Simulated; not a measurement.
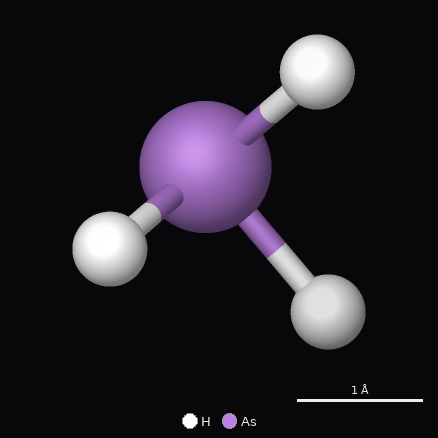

The picture shows a molecular structure as a ball-and-stick model.

Computed geometry: PBE0-D4/def2-TZVP optimisation.

> Which formula does it have?

AsH3, 4 atoms: 1 arsenic and 3 hydrogen.

> How many atoms are distinct by symmetry?

2: 3 H, 1 As.

> What is the point group of this geometry?

C3v.

> How many bonds of each kind are drawn?

3 As–H. Sticks follow a distance rule.

More results for the same structure follow; atom numbers are the same in all pictures, views and colours differ.

**Geometry**

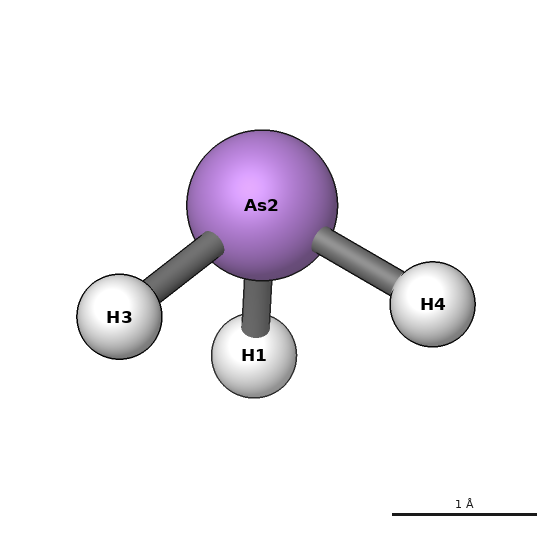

Numbered structure.

> What is the geometry at As2?

As2 has 3 neighbours (H1 at 1.52, H3 at 1.52, H4 at 1.52 Å); the arrangement is trigonal pyramidal.

**Electronic properties**

Properties computed with RKS PBE0-D4/def2-TZVP.

Computed properties:

- dipole moment: 0.34 D
- harmonic zero-point energy: 57.6 kJ/mol

**Charges**

The questions are on Mulliken charges. Level of theory: RKS PBE0-D4/def2-TZVP.

Give the Mulliken charges atom by atom.

| atom | value (e) |
| --- | --- |
| H1 | 0.07 |
| As2 | −0.21 |
| H3 | 0.07 |
| H4 | 0.07 |

**Thermal motion**

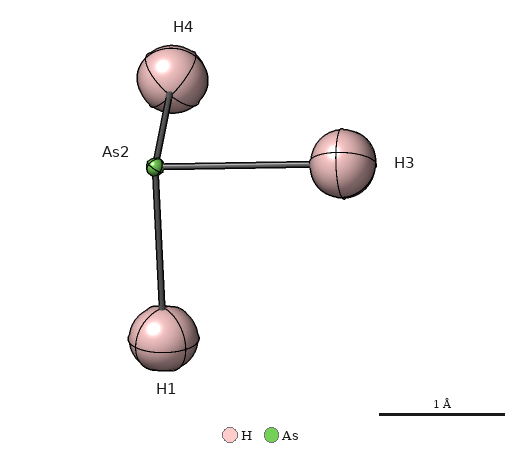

Displacement ellipsoids at the 50 % level, enlarged 2 times, from the internal vibrations of the free molecule (harmonic, no overall translation or rotation; no half-axis is drawn under 0.075 Å). Vibrations computed with RKS PBE0-D4/def2-TZVP. Temperature: 200 K.

List U_eq and the three principal root-mean-square amplitudes for each kind of atom.

| atom | U_eq (Å²) | rms amplitudes (Å) |
| --- | --- | --- |
| H1, H3, H4 | 0.0081 | 0.086, 0.091, 0.092 |
| As2 | < 0.00001 | 0.002, 0.002, 0.003 |

Mulliken values depend strongly on the basis set and can even reverse the polarity of a bond.

Wall time of the runs with 4 atoms in the input: PBE0-D4/def2-TZVP relaxation, 1.1 s; PBE0-D4/def2-TZVP vibrational analysis, 3.3 s. They ran on 8 threads of Arm Neoverse V2. Launch command: `dft run in.yaml --threads 8 --pin off --events-out ev --progress --plain --max-ram 19148MiB`. This isn't a like-for-like benchmark. The hosts were shared, and the program was a development build.
